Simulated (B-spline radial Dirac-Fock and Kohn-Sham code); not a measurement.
The curium atom ([Rn] 5f7 6d3), which is not the ground configuration. Level of theory: Dirac–Fock ΔSCF (average of configuration, Fermi nucleus, Breit and QED terms, no correlation); calculated with a B-spline radial atomic code. Open shells are averaged over j.

Before looking at the plot, say what to expect. Its caption: Bars give the relaxation, Breit and QED contributions (eV) to the binding energies of the deepest subshells, counted from the Koopmans value, on an axis that is logarithmic beyond ±1 eV.

For 1s (bound by 128.24 keV) relaxation contributes −112 eV, the Breit interaction −557 eV and QED −298 eV, so Breit is the largest correction there. For 3d5/2 the three are −41.4 eV, −6.9 eV and 0.25 eV. Relaxation is largest in size for 1s.

Here it is:

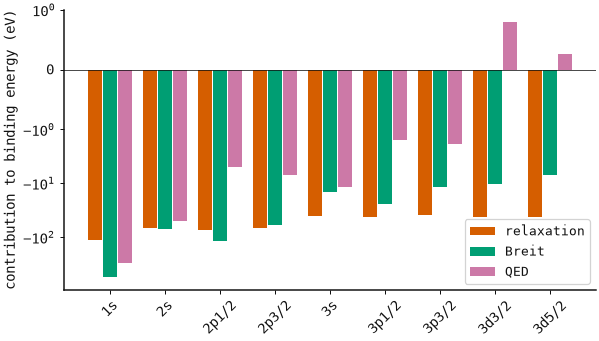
